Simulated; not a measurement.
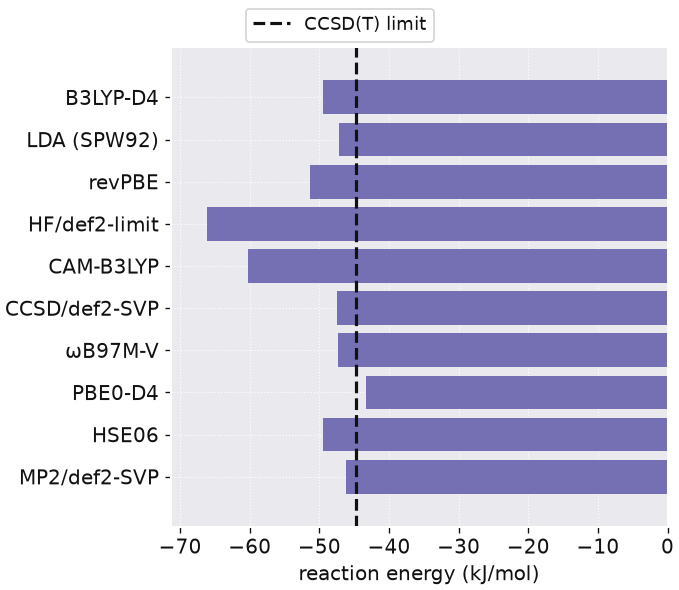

Electronic reaction energy of CH₈SeSi₂ ([SiH3]C[SiH2][SeH]) + NH₃ (N) → SiNH₅Se (N[SiH2][SeH]) + CH₆Si (C[SiH3]) (SMILES in brackets) at several levels (functionals in def2-TZVPP unless a basis is named), isolated molecules at PBE0-D4 triple-zeta geometries, minima by their frequencies, no zero-point or thermal terms. The line is frozen-core CCSD(T) at the basis limit (MP2 extrapolated from triple and quadruple zeta, plus CCSD(T) less MP2 in a smaller set). No dispersion term is added to revPBE, CAM-B3LYP and HSE06. The distance of CCSD/def2-SVP and MP2/def2-SVP to the limit includes basis error.

**What do zero-point energy and temperature add?**

Zero-point change 1.3 kJ/mol; at 298.15 K and 1 bar the CCSD(T) limit plus thermal terms gives an enthalpy of reaction of −45.6 and a free energy of −47.9 kJ/mol (harmonic PBE0-D4 modes, ideal gas).

**Give the values.**

```csv
level,kJ/mol,less CCSD(T) limit
B3LYP-D4,−49.5,−4.8
LDA (SPW92),−47.1,−2.5
revPBE,−51.4,−6.7
HF/def2-limit,−66.1,−21.4
CAM-B3LYP,−60.3,−15.6
CCSD/def2-SVP,−47.5,−2.8
ωB97M-V,−47.3,−2.6
PBE0-D4,−43.3,1.4
HSE06,−49.5,−4.8
MP2/def2-SVP,−46.2,−1.5
CCSD(T) limit,−44.7,0.0
```

Known limits of this run: no scalar relativity up to krypton; outer-core shells are correlated without core-valence functions, which makes the correlated values less sure; one conformer of each flexible molecule.
